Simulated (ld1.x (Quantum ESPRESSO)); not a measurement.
# Samarium: generating and testing a TM potential

Do these settings give a usable potential? It is generated, then checked for transferability, scattering, ghosts and hardness.

The numbers are computed with ld1.x (Quantum ESPRESSO) 7.5 (PBEsol, scalar-relativistic, spin-unpolarised reference atom).

## Step 1: The atom and the settings

The settings as typed:

```json
{"element": "samarium (Sm, Z = 62)", "type": "norm-conserving Troullier–Martins (Kleinman–Bylander form)", "frozen core": "[Xe]", "valence charge": "8", "reference configuration": "4f6 5d0 6s2 6p0", "partial waves": "6s (bound): rc 2.70 bohr; 5d (bound, empty): rc 3.30 bohr; 4f (bound): rc 1.20 bohr; 6p (bound, empty): rc 3.70 bohr", "local potential": "the p channel", "core correction": "Bessel-smoothed model core inside 1.00 bohr"}
```

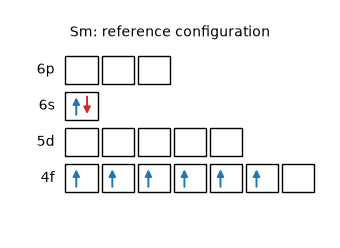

The outer shells as boxes. The arrows follow Hund's rule for the drawing; the calculation itself is spin-unpolarised.

The nodes and maxima of the atom's own shells, from an earlier all-electron run, set the scale for the radii.

All-electron outer shells of the reference configuration (PBEsol, scalar-relativistic, ld1.x):

| shell | level (eV) | outermost node (bohr) | outermost maximum (bohr) |
| --- | --- | --- | --- |
| 5s | -43.30 | 0.69 | 1.27 |
| 5p | -23.25 | 0.74 | 1.43 |
| 6s | -3.60 | 1.70 | 3.66 |
| 4f | -2.51 | – | 0.61 |
| 5d | -1.70 | 0.84 | 2.17 |
| 6p | -1.19 | 2.06 | 4.94 |

## Step 2: Generation

Input file Sm.in:

```
 &input
   title='Sm', zed=62., rel=1, dft='PBESOL', iswitch=3,
   config='[Xe] 4f6 5d0 6s2 6p0',
   nld=4, rlderiv=4.00, eminld=-2.0, emaxld=5.0, deld=0.02
 /
 &inputp
   pseudotype=2, tm=.true., lloc=1,
   nlcc=.true., new_core_ps=.true., rcore=1.00,
   file_pseudopw='Sm.UPF', file_wfcaegen='ae.wfc', file_wfcncgen='nc.wfc', file_beta='beta', file_chi='chi'
 /
4
6S  1  0   2.00   0.00  2.70  2.70  0.0
5D  3  2   0.00   0.00  3.30  3.30  0.0
4F  4  3   6.00   0.00  1.20  1.20  0.0
6P  2  1   0.00   0.00  3.70  3.70  0.0
 &test
   configts(1)='4f6 5d0 6s2 6p0'
 /
```

On the command line:

```bash
$ ld1.x < Sm.in > Sm.out
```

What the program wrote to Sm.out (without the banner and most projector matrices):

```text
     Program LD1 v.7.5
     --------------------------- All-electron run ----------------------------

     Sm
     scalar relativistic calculation

     atomic number is 62.00
     dft =PBESOL   lsd =0 sic =0 latt =0  beta=0.20 tr2=1.0E-14
     Exchange-correlation= PBESOL
                           (   1   4  10   8   0   0   0)
     mesh =1259 r(mesh) =  99.27220 a.u. xmin = -7.00 dx = 0.01250
     1 Ry =  13.60569312 eV, c = 137.03599908

     n l     nl                  e(Ry)          e(Ha)          e(eV)
     1 0     1S 1( 2.00)     -3429.4609     -1714.7305    -46660.1929
     2 0     2S 1( 2.00)      -560.4290      -280.2145     -7625.0243
     2 1     2P 1( 6.00)      -499.9710      -249.9855     -6802.4517
     3 0     3S 1( 2.00)      -122.7710       -61.3855     -1670.3848
     3 1     3P 1( 6.00)      -103.8747       -51.9373     -1413.2867
     4 0     4S 1( 2.00)       -24.3776       -12.1888      -331.6737
     4 1     4P 1( 6.00)       -18.1675        -9.0837      -247.1809
     3 2     3D 1(10.00)       -78.2849       -39.1424     -1065.1201
     5 0     5S 1( 2.00)        -3.1824        -1.5912       -43.2991
     5 1     5P 1( 6.00)        -1.7085        -0.8543       -23.2454
     4 2     4D 1(10.00)        -9.4584        -4.7292      -128.6883
     4 3     4F 1( 6.00)        -0.1844        -0.0922        -2.5083
     5 2     5D 1( 0.00)        -0.1249        -0.0624        -1.6991
     6 0     6S 1( 2.00)        -0.2646        -0.1323        -3.6004
     6 1     6P 1( 0.00)        -0.0876        -0.0438        -1.1916

     final scf error:  2.8E-15 reached in  29 iterations

     Etot =  -20847.073605 Ry,  -10423.536802 Ha, -283638.885979 eV

     Ekin =   22284.230085 Ry,   11142.115042 Ha,  303192.396016 eV
     Encl =  -50759.764611 Ry,  -25379.882306 Ha, -690621.780299 eV
     Eh   =    8091.569994 Ry,    4045.784997 Ha,  110091.418222 eV
     Exc  =    -463.109072 Ry,    -231.554536 Ha,   -6300.919916 eV

     normalization and overlap integrals

     s(1S/1S) =  1.000000  <r> =   0.0227  <r2> =    0.0007  r(max) =   0.0144
     s(2S/2S) =  1.000000  <r> =   0.0970  <r2> =    0.0111  r(max) =   0.0819
     s(2P/2P) =  1.000000  <r> =   0.0855  <r2> =    0.0089  r(max) =   0.0662
     s(3S/3S) =  1.000000  <r> =   0.2550  <r2> =    0.0743  r(max) =   0.2341
     s(3P/3P) =  1.000000  <r> =   0.2534  <r2> =    0.0744  r(max) =   0.2283
     s(4S/4S) =  1.000000  <r> =   0.5793  <r2> =    0.3787  r(max) =   0.5408
     s(4P/4P) =  1.000000  <r> =   0.6134  <r2> =    0.4280  r(max) =   0.5615
     s(3D/3D) =  1.000000  <r> =   0.2310  <r2> =    0.0628  r(max) =   0.1869
     s(5S/5S) =  1.000000  <r> =   1.4093  <r2> =    2.2363  r(max) =   1.2654
     s(5P/5P) =  1.000000  <r> =   1.6611  <r2> =    3.1422  r(max) =   1.4339
     s(4D/4D) =  1.000000  <r> =   0.6709  <r2> =    0.5225  r(max) =   0.5903
     s(4F/4F) =  1.000000  <r> =   1.0190  <r2> =    1.4706  r(max) =   0.6129
     s(5D/5D) =  1.000000  <r> =   3.3263  <r2> =   13.9297  r(max) =   2.1660
     s(6S/6S) =  1.000000  <r> =   4.2999  <r2> =   20.9977  r(max) =   3.6615
     s(6P/6P) =  1.000000  <r> =   5.9959  <r2> =   41.4113  r(max) =   4.9425

     ------------------------ End of All-electron run ------------------------

     --------------------- Generating NC pseudopotential ---------------------

      Generating local pot.: lloc=1, matching radius rcloc =   3.7000

      Computing core charge for nlcc:

       r > 1.01 : true rho core
      Core charge pseudized with two Bessel functions
      Integrated core pseudo-charge :  24.58

      Wfc   6S  rcut= 2.712  Using Troullier-Martins method

      Wfc   5D  rcut= 3.313  Using Troullier-Martins method

      Wfc   4F  rcut= 1.189  Using Troullier-Martins method

     ------------------- End of pseudopotential generation -------------------

     [... the all-electron block is printed once more ...]


     Computing logarithmic derivative in   4.02142
     Computing logarithmic derivative in   4.02142
     Computing the partial wave expansion
     R is outside the sphere for l=    0 j= 0.00
       no projector for channel:   1
     R is outside the sphere for l=    2 j= 0.00
     R is outside the sphere for l=    3 j= 0.00

     ---------------------- Testing the pseudopotential ----------------------

     Sm
     scalar relativistic calculation

     atomic number is 62.00   valence charge is  8.00
     dft =PBESOL   lsd =0 sic =0 latt =0  beta=0.20 tr2=1.0E-14
     mesh =1259 r(mesh) =  99.27220 xmin = -7.00 dx = 0.01250

     n l     nl             e AE (Ry)        e PS (Ry)    De AE-PS (Ry)
     4 3     4F   1( 6.00)       -0.18435       -0.18432       -0.00004
     3 2     5D   1( 0.00)       -0.12488       -0.12488       -0.00000
     1 0     6S   1( 2.00)       -0.26463       -0.26462       -0.00000
     2 1     6P   1( 0.00)       -0.08758       -0.08759        0.00000

     eps = 5.2E-15  iter = 11

     Etot =  -20847.073605 Ry,  -10423.536802 Ha, -283638.885979 eV
     Etotps =   -95.351796 Ry,     -47.675898 Ha,   -1297.327275 eV

     Ekin =     156.647353 Ry,      78.323677 Ha,    2131.295818 eV
     Encl =     -72.032342 Ry,     -36.016171 Ha,    -980.049941 eV
     Ehrt =      40.217345 Ry,      20.108673 Ha,     547.184860 eV
     Ecxc =     -71.067904 Ry,     -35.533952 Ha,    -966.928086 eV
     (Ecc =     -54.240343 Ry,     -27.120172 Ha,    -737.977463 eV)
     Epseu=    -149.116249 Ry,     -74.558125 Ha,   -2028.829927 eV

     ---------------------- End of pseudopotential test ----------------------
```

Wall time 2.8 s (1 thread of Neoverse-V2, shared host). This counts the later configuration tests of the new file too.

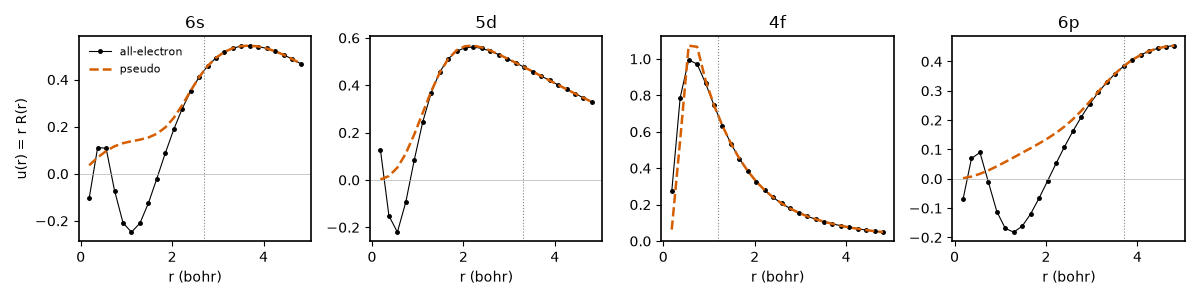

All-electron and pseudo partial waves (6s, 5d, 4f, 6p), with the matching radii dotted. The curves join 26 sampled radii, too few to resolve the innermost nodes.

[end of part 1 of 2]
